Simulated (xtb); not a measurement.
# GFN2-xTB run of C3H7BO (SMILES BCOC=C)

We compute a geometry optimisation of C3H7BO. 

Program for the calculation: xtb 6.7.1.

5 further runs of the same task are left out: 5 set aside as unsound or not needed.

## Step 1: The molecule

C3H7BO: 12 atoms, total charge 0, spin state singlet. As SMILES, `BCOC=C`. All atoms were displaced at random from a relaxed shape. The run starts from this shape.

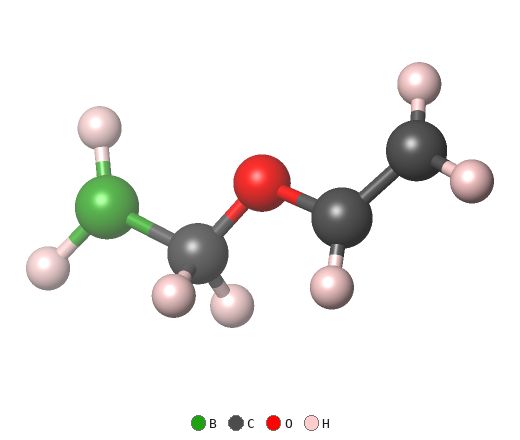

Viewed from a chosen angle; boron green, carbon dark grey, oxygen red, hydrogen pink.

## Step 2: A geometry optimisation at GFN2-xTB

The input, start.xyz:

```xyz
12
start
B     -1.63090000    -0.98982000     1.47791000
C     -0.32701000    -0.89295000     0.48417000
O     -0.20452000     0.35613000     0.03183000
C      1.05025000     0.55616000    -0.77082000
C      1.18669000     1.80452000    -1.37799000
H     -2.26020000    -0.12245000     1.76082000
H     -1.84993000    -2.11936000     1.87501000
H     -0.58269000    -1.55432000    -0.34946000
H      0.64671000    -1.27036000     0.95195000
H      1.62248000    -0.26302000    -0.78666000
H      2.18658000     1.89283000    -1.91900000
H      0.39763000     2.49106000    -1.35693000
```

Command:

```console
$ xtb start.xyz -o extreme > start.out
```

Output:

```text
* xtb version 6.7.1
[...]
          :  # basis functions                  27          :
[...]
          :  # electrons                        28          :
[...]
          :  Hamiltonian                  GFN2-xTB          :
[...]
          :  net charge                          0          :
          :  unpaired electrons                  0          :
[...]
   *** convergence criteria satisfied after 12 iterations ***
[...]
   *** GEOMETRY OPTIMIZATION CONVERGED AFTER 21 ITERATIONS ***
[...]
   *** convergence criteria satisfied after 3 iterations ***
[...]
         ::                     SUMMARY                     ::
         :::::::::::::::::::::::::::::::::::::::::::::::::::::
         :: total energy             -15.232352215573 Eh    ::
         :: gradient norm              0.000046743745 Eh/a0 ::
         :: HOMO-LUMO gap              2.754437813282 eV    ::
         ::.................................................::
         :: SCC energy               -15.424244383227 Eh    ::
         :: -> isotropic ES            0.032552724025 Eh    ::
         :: -> anisotropic ES          0.006727284031 Eh    ::
         :: -> anisotropic XC          0.003461381490 Eh    ::
         :: -> dispersion             -0.005331539206 Eh    ::
         :: repulsion energy           0.191892167654 Eh    ::
         :: add. restraining           0.000000000000 Eh    ::
         :: total charge               0.000000000000 e     ::
         :::::::::::::::::::::::::::::::::::::::::::::::::::::
[...]
        14        2.0000           -0.3715871             -10.1114 (HOMO)
        15                         -0.2703634              -7.3570 (LUMO)
[...]
     #   Z          covCN         q      C6AA      α(0)
     1   5 B        2.781     0.237    17.768     7.048
     2   6 C        3.623     0.001    21.014     6.607
     3   8 O        1.704    -0.273    18.527     5.811
     4   6 C        2.787     0.104    25.682     8.301
     5   6 C        2.835    -0.135    31.430     9.187
     6   1 H        0.941    -0.054     4.199     3.203
     7   1 H        0.940    -0.077     4.806     3.428
     8   1 H        0.923     0.046     2.365     2.405
     9   1 H        0.923     0.046     2.365     2.405
    10   1 H        0.925     0.014     2.827     2.629
    11   1 H        0.926     0.039     2.462     2.454
    12   1 H        0.926     0.050     2.315     2.379
[...]
     #   Z sym  total        # sym  WBO       # sym  WBO       # sym  WBO
 ---------------------------------------------------------------------------
     1   5 B    3.124 --     2 C    1.049     6 H    0.987     7 H    0.983
     2   6 C    3.913 --     1 B    1.049     3 O    0.966     8 H    0.935
                             9 H    0.935
     3   8 O    2.235 --     4 C    1.077     2 C    0.966     5 C    0.126
     4   6 C    3.937 --     5 C    1.876     3 O    1.077    10 H    0.958
     5   6 C    3.979 --     4 C    1.876    11 H    0.978    12 H    0.975
                             3 O    0.126
     6   1 H    0.997 --     1 B    0.987
     7   1 H    0.994 --     1 B    0.983
     8   1 H    0.998 --     2 C    0.935
     9   1 H    0.998 --     2 C    0.935
    10   1 H    1.000 --     4 C    0.958
    11   1 H    0.998 --     5 C    0.978
[...]
molecular dipole:
                 x           y           z       tot (Debye)
 q only:       -0.005      -0.563       0.171
   full:        0.250      -0.748       0.050       2.008
molecular quadrupole (traceless):
[...]
          | TOTAL ENERGY              -15.232352215573 Eh   |
          | GRADIENT NORM               0.000046743745 Eh/α |
          | HOMO-LUMO GAP               2.754437813282 eV   |
           -------------------------------------------------
[...]
```

Standard error:

```text
normal termination of xtb
```

It also wrote xtbopt.xyz:

```text
12
 energy: -15.232352215573 gnorm: 0.000046743745 xtb: 6.7.1
B           -1.61242022700850       -1.05005055743700        1.44153050337676
C           -0.34789314214790       -0.90242798581925        0.52340546325503
O           -0.15911773870982        0.40557025904114        0.00255787610159
C            0.92063805750992        0.58172920739782       -0.79871960162929
C            1.21415409693446        1.74837154278845       -1.35000192103866
H           -2.30710520127153       -0.13977774088846        1.65154968263065
H           -1.82345084828187       -2.10198913208058        1.90009953467672
H           -0.41445999069238       -1.62245044075166       -0.30996855336979
H            0.55062586520435       -1.20499023021886        1.08786764862211
H            1.53923230871513       -0.29657863124563       -0.96605615199342
H            2.07556491416362        1.85797574564348       -1.98017726757139
H            0.59932190558450        2.61303796357047       -1.18125721306025
```

Wall time 0.16 s (1 thread of Intel Xeon at 2.70GHz, shared host).

Step by step:

```csv
step,energy from the first frame kept (eV)
0,0.0000
1,-0.8274
2,-1.0155
3,-1.0275
4,-1.0386
5,-1.0409
6,-1.0417
7,-1.0419
8,-1.0422
9,-1.0423
10,-1.0426
11,-1.0429
12,-1.0432
13,-1.0433
14,-1.0435
15,-1.0435
16,-1.0436
17,-1.0436
18,-1.0436
19,-1.0436
20,-1.0436
```

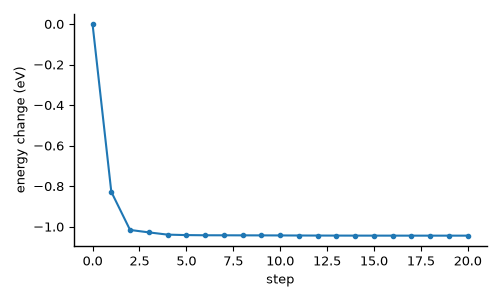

Energy along the run.

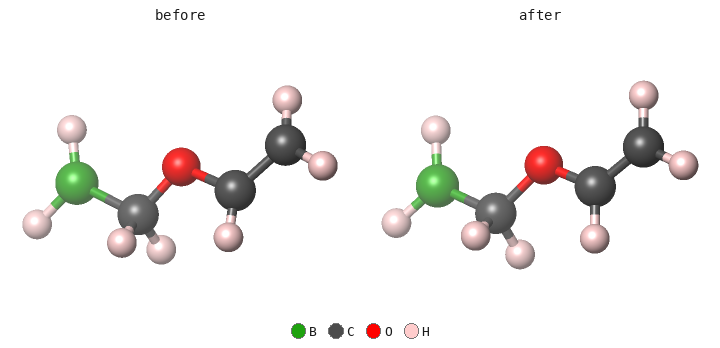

Before and after, at one scale.

After the run. Bond lengths: B1–C2 1.570 Å, C2–O3 1.420 Å, O3–C4 1.356 Å, C4–C5 1.323 Å, B1–H6 1.164 Å, B1–H7 1.167 Å, C2–H8 1.103 Å, C2–H9 1.103 Å, C4–H10 1.087 Å, C5–H11 1.073 Å, C5–H12 1.074 Å. Some angles: B1–C2–O3 114.1°, C2–O3–C4 116.2°, O3–C4–C5 122.5°, B1–C2–H8 109.4°, B1–C2–H9 109.3°, O3–C2–H8 109.4°, O3–C2–H9 109.4°, C2–B1–H6 120.8°, C2–B1–H7 117.4°, O3–C4–H10 116.0°.

## Step 3: What came out

At GFN2-xTB:

| quantity | value |
| --- | --- |
| total energy at the end | -15.23235 Eh |
| dipole moment | 2.01 D |
| HOMO energy | -10.11 eV |
| LUMO energy | -7.36 eV |
| HOMO–LUMO gap | 2.75 eV |
| dispersion energy | -14.00 kJ/mol |
| mean polarisability (D4 model) | 55.9 bohr³ |

At the final geometry: Bond lengths: B1–C2 1.570 Å, C2–O3 1.420 Å, O3–C4 1.356 Å, C4–C5 1.323 Å, B1–H6 1.164 Å, B1–H7 1.167 Å, C2–H8 1.103 Å, C2–H9 1.103 Å, C4–H10 1.087 Å, C5–H11 1.073 Å, C5–H12 1.074 Å. Some angles: B1–C2–O3 114.1°, C2–O3–C4 116.2°, O3–C4–C5 122.5°, B1–C2–H8 109.4°, B1–C2–H9 109.3°, O3–C2–H8 109.4°, O3–C2–H9 109.4°, C2–B1–H6 120.8°, C2–B1–H7 117.4°, O3–C4–H10 116.0°. The optimisation took 21 steps and changed the energy by -1.044 eV.
